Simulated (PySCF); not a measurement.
# C7H11Cl: runs on many settings

Which settings matter for C7H11Cl (`Cl[C@@H]1[C@H]2CCCC[C@@H]12`)?

The runs use PySCF 2.14.0, with density-fitted response routines of our own; the level of theory stands in each step. All values are computed, except where a source is named. Atoms are numbered from 0 throughout.

**1. The molecule as given**

19 atoms, charge 0, multiplicity 1; geometry from: GFN2-xTB.

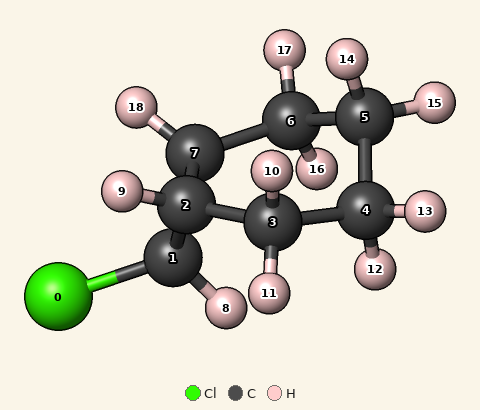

As it starts; chlorine green, carbon dark grey, hydrogen pink, atoms numbered; sticks join atoms by distance.

**2. Nuclear shieldings: PBE0/pcSseg-1**

Job settings and geometry (Å):

```
{"job": {"kind": "nmr", "xc": "PBE0", "basis": "pcSseg-1"}, "charge": 0, "multiplicity": 1}
Cl    -2.884230     1.256982     1.625379
C     -1.330821     0.629683     1.089196
C     -0.814698     1.032267    -0.255560
C      0.654903     1.327491    -0.460155
C      1.547430     0.179439     0.006211
C      1.047001    -1.140645    -0.570296
C     -0.297264    -1.521772     0.049218
C     -1.292533    -0.378132    -0.020845
H     -0.648459     0.531987     1.921355
H     -1.470421     1.669679    -0.836899
H      0.822914     1.492904    -1.527452
H      0.921948     2.249584     0.062648
H      1.552363     0.121389     1.096185
H      2.572213     0.366532    -0.319703
H      0.936246    -1.039528    -1.652031
H      1.770445    -1.935067    -0.378823
H     -0.140834    -1.810621     1.092062
H     -0.705597    -2.388380    -0.472851
H     -2.250409    -0.634545    -0.455100
```

With the program's defaults for keys left out, this is: GIAO PBE0/pcSseg-1 NMR shielding, non-relativistic, gas phase.

On the command line:

```bash
$ OMP_NUM_THREADS=1 python probes_run.py task.json out
```

One launch serves the whole session: the jobs run in the order shown.

Log:

```text
coarse grid: 16048 points
cycle   1  E = -732.9195661122  dE =  1.149e+00  |g| = 3.828e-01  |ddm| = 3.926e+00
cycle   2  E = -732.9129971108  dE =  6.569e-03  |g| = 4.393e-01  |ddm| = 7.664e-01
cycle   3  E = -732.9607097511  dE = -4.771e-02  |g| = 5.409e-02  |ddm| = 4.408e-01
cycle   4  E = -732.9613343009  dE = -6.245e-04  |g| = 1.795e-02  |ddm| = 8.672e-02
cycle   5  E = -732.9613992341  dE = -6.493e-05  |g| = 4.703e-03  |ddm| = 2.309e-02
cycle   6  E = -732.9614036692  dE = -4.435e-06  |g| = 1.673e-03  |ddm| = 5.873e-03
final grid: 149296 points
cycle   7  E = -733.0112719768  dE = -6.955e-05  |g| = 1.014e-02  |ddm| = 4.558e-02
cycle   8  E = -733.0112559139  dE =  1.606e-05  |g| = 1.289e-02  |ddm| = 2.245e-02
cycle   9  E = -733.0112978108  dE = -4.190e-05  |g| = 1.165e-03  |ddm| = 1.396e-02
cycle  10  E = -733.0112980755  dE = -2.647e-07  |g| = 3.051e-04  |ddm| = 1.834e-03
cycle  11  E = -733.0112980965  dE = -2.100e-08  |g| = 8.636e-05  |ddm| = 3.673e-04
cycle  12  E = -733.0112980982  dE = -1.689e-09  |g| = 2.172e-05  |ddm| = 1.080e-04
cycle  13  E = -733.0112980983  dE = -1.089e-10  |g| = 4.611e-06  |ddm| = 2.802e-05
converged SCF energy = -733.0112980983

GIAO shielding tensors (ppm)
atom      isotropic    diamagn.    paramagn.     s11        s22        s33       span
  0 Cl     818.021    1145.553    -327.532    625.756    733.701   1094.604    468.848
  1 C      142.982     249.145    -106.163    108.056    125.091    195.801     87.745
  2 C      161.125     248.585     -87.460    122.453    161.143    199.778     77.324
  3 C      161.577     243.237     -81.660    155.831    162.858    166.041     10.210
  4 C      162.760     247.405     -84.645    157.157    162.994    168.129     10.972
  5 C      161.311     246.040     -84.729    154.798    160.538    168.596     13.798
  6 C      159.433     244.092     -84.660    149.242    160.781    168.274     19.032
  7 C      162.141     248.880     -86.740    122.360    161.125    202.937     80.576
  8 H       29.352      30.197      -0.845     20.908     30.887     36.262     15.354
  9 H       30.578      31.122      -0.545     23.509     29.380     38.844     15.335
 10 H       30.053      29.712       0.341     25.139     27.760     37.259     12.121
 11 H       29.624      28.724       0.900     24.708     27.883     36.280     11.572
 12 H       31.120      30.723       0.397     27.345     29.555     36.458      9.113
 13 H       30.192      29.280       0.912     24.856     27.630     38.090     13.233
 14 H       30.795      30.313       0.481     26.926     28.219     37.238     10.312
 15 H       30.349      29.191       1.158     25.247     27.747     38.052     12.805
 16 H       30.338      29.415       0.923     24.829     29.707     36.478     11.649
 17 H       29.485      29.265       0.220     24.250     27.875     36.329     12.079
 18 H       30.436      31.270      -0.834     23.196     29.429     38.684     15.488
```

It took 31 s on 1 thread of AMD EPYC 7R13, shared host; peak memory 0.89 GiB.

The references, computed at this level on geometries of the same kind, shield at (ppm): ¹H TMS 31.72, ¹³C TMS 186.9, ³⁵Cl HCl 950. Their shielding less the atom's gives the shift. The references are single molecules in the gas phase. Atoms listed in one row are averaged.

```
   atoms                                                 environment  σ (ppm)  δ (ppm)  δ scaled to CDCl3
      C1                three-membered-ring carbon bearing a halogen    143.0     43.9               41.0
  C3, C6                                           sp3 CH2 in a ring    160.5     26.4               23.9
  C2, C7                                  three-membered-ring carbon    161.6     25.3               22.8
  C4, C5                                           sp3 CH2 in a ring    162.0     24.9               22.4
      H8  hydrogen on a three-membered-ring carbon bearing a halogen    29.35     2.36               2.33
H10, H17                            hydrogen on an sp3 CH2 in a ring    29.77     1.95               1.94
H11, H16                            hydrogen on an sp3 CH2 in a ring    29.98     1.74               1.74
H13, H14                            hydrogen on an sp3 CH2 in a ring    30.49     1.22               1.26
 H9, H18                    hydrogen on a three-membered-ring carbon    30.51     1.21               1.25
H12, H15                            hydrogen on an sp3 CH2 in a ring    30.73     0.98               1.03
     Cl0                                        chlorine bonded to C      818      132                  –
```

The scaled column applies a straight-line fit of computed shieldings to shifts measured in CDCl3, with any fitted terms for Cl, Br or S neighbours (root-mean-square error 0.16 ppm for H, 1.9 ppm for C).

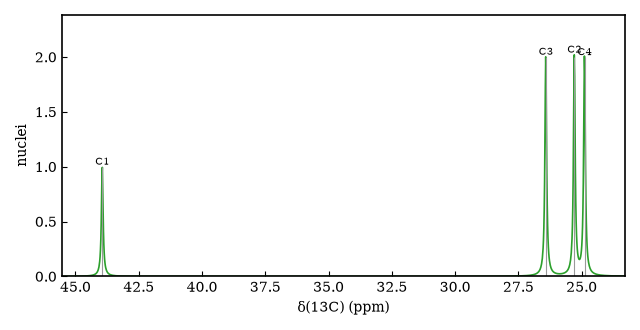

¹³C lines at the computed shifts, without couplings. Lines are broadened to a width of 0.08 ppm (Lorentzian).

The run also stored atomic charges by several schemes (e):

```
 atoms  Mulliken    IAO  Hirshfeld  ESP fit
   Cl0     -0.11  -0.09      -0.07    -0.13
    C1     -0.16  -0.14      -0.02    -0.28
C2, C7     -0.18  -0.14      -0.04    -0.03
C3, C6     -0.14  -0.26      -0.07    -0.14
C4, C5     -0.23  -0.26      -0.07    -0.03
```

IAO charges:

Cl0 -0.09; C1 -0.14; C2 -0.14; C3 -0.26; C4 -0.26; C5 -0.25; C6 -0.26; C7 -0.14; H8 0.16; H9 0.15; H10 0.14; H11 0.14; H12 0.12; H13 0.14; H14 0.13; H15 0.14; H16 0.13; H17 0.14; H18 0.15

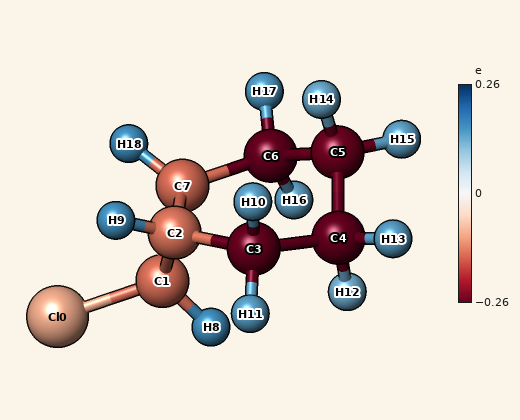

IAO charges, as colours on the atoms.

Mayer bond orders: Cl0–C1 1.01, C1–C2 0.88, C2–C3 1.03, C3–C4 1.04, C4–C5 1.03, C5–C6 1.04, C6–C7 1.01, C7–C1 0.88, C7–C2 0.93.

Ring of atoms C1, C2, C7: NICS(0) -42.7, NICS(1) -8.3, NICS(1)zz -21.5 ppm (means of both faces). The ring holds saturated atoms, so no π current runs round it: these values come from its σ bonds, any local π bonds and neighbouring rings, and say nothing of aromaticity.

In rings of three or four atoms NICS is ruled by the nearby σ bonds, so it says little on aromaticity.

Ring of atoms C2, C3, C4, C5, C6, C7: NICS(0) -4.6, NICS(1) -3.6, NICS(1)zz 1.7 ppm (means of both faces; NICS(1) differs between them: -2.3 and -5.0). The ring holds saturated atoms, so no π current runs round it: these values come from its σ bonds, any local π bonds and neighbouring rings, and say nothing of aromaticity.

**3. Excited states and response: PBE0/def2-SVPD**

Settings changed since step 2:

```diff
@@ -1,2 +1,2 @@
-{"job": {"kind": "nmr", "xc": "PBE0", "basis": "pcSseg-1"}, "charge": 0, "multiplicity": 1}
+{"job": {"kind": "uv", "xc": "PBE0", "basis": "def2-SVPD", "nstates": 6, "ntriplets": 2}, "charge": 0, "multiplicity": 1}
 Cl    -2.884230     1.256982     1.625379
```

Level: TDDFT PBE0/def2-SVPD, vertical, gas phase, core orbitals frozen in the response.

Log:

```text
coarse grid: 16048 points
cycle   1  E = -732.6250156201  dE =  1.070e+00  |g| = 3.663e-01  |ddm| = 8.181e+00
cycle   2  E = -732.6179174464  dE =  7.098e-03  |g| = 4.252e-01  |ddm| = 1.633e+00
cycle   3  E = -732.6639771310  dE = -4.606e-02  |g| = 5.252e-02  |ddm| = 8.801e-01
cycle   4  E = -732.6645914332  dE = -6.143e-04  |g| = 1.733e-02  |ddm| = 2.325e-01
cycle   5  E = -732.6646629083  dE = -7.148e-05  |g| = 4.982e-03  |ddm| = 7.037e-02
cycle   6  E = -732.6646687664  dE = -5.858e-06  |g| = 1.195e-03  |ddm| = 1.497e-02
final grid: 149296 points
cycle   7  E = -732.7536214252  dE = -7.460e-05  |g| = 9.056e-03  |ddm| = 2.773e-01
cycle   8  E = -732.7536088492  dE =  1.258e-05  |g| = 1.149e-02  |ddm| = 4.481e-02
cycle   9  E = -732.7536430903  dE = -3.424e-05  |g| = 1.070e-03  |ddm| = 2.378e-02
cycle  10  E = -732.7536433706  dE = -2.803e-07  |g| = 2.704e-04  |ddm| = 4.159e-03
cycle  11  E = -732.7536433870  dE = -1.640e-08  |g| = 9.742e-05  |ddm| = 7.879e-04
cycle  12  E = -732.7536433893  dE = -2.254e-09  |g| = 2.296e-05  |ddm| = 4.067e-04
cycle  13  E = -732.7536433894  dE = -1.260e-10  |g| = 4.494e-06  |ddm| = 9.446e-05
converged SCF energy = -732.7536433894

Static polarisability (au): isotropic 90.440, principal 77.021 87.127 107.171

Singlet excitations
state   eV       nm        f      main configurations
  1   6.5326    189.8   0.00171   H->L 0.83
  2   6.9485    178.4   0.00390   H-1->L 0.87
  3   7.2728    170.5   0.00822   H->L+1 0.87
  4   7.4402    166.6   0.00647   H->L+2 0.85
  5   7.6373    162.3   0.01549   H-1->L+1 0.82
  6   7.7562    159.9   0.00580   H->L+3 0.80, H-1->L+2 0.09

Triplet excitations (Tamm-Dancoff, eV): 5.9754 6.5469
```

Run time: 43 s. Hardware: 1 thread of AMD EPYC 7R13, shared host; peak memory 1 GiB.

Frontier orbitals and where they lie:

```
orbital     eV                        atoms
 HOMO−3  -8.94   Cl0 14 %, C5 11 %, C6 10 %
 HOMO−2  -8.89     Cl0 40 %, C4 8 %, C5 8 %
 HOMO−1  -7.82   Cl0 26 %, C7 20 %, C2 17 %
   HOMO  -7.45   Cl0 41 %, C1 21 %, C2 11 %
   LUMO   0.47     Cl0 25 %, C1 9 %, C2 7 %
 LUMO+1   0.86  Cl0 15 %, H12 12 %, C4 11 %
 LUMO+2   1.13    Cl0 35 %, C1 9 %, H14 9 %
```

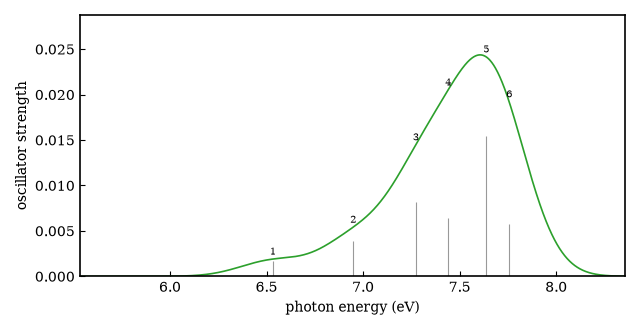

Absorption spectrum from the 6 singlet states computed; above the last one it falls off for lack of states. Lines are broadened to a width of 0.40 eV (Gaussian).

Ground-state properties from the same run:

```
           property  computed
  dipole moment (D)      2.50
polarisability (Å³)     13.40
 HOMO–LUMO gap (eV)      7.92
      −ε(HOMO) (eV)      7.45
```

(Part 1 of 3 ends here.)
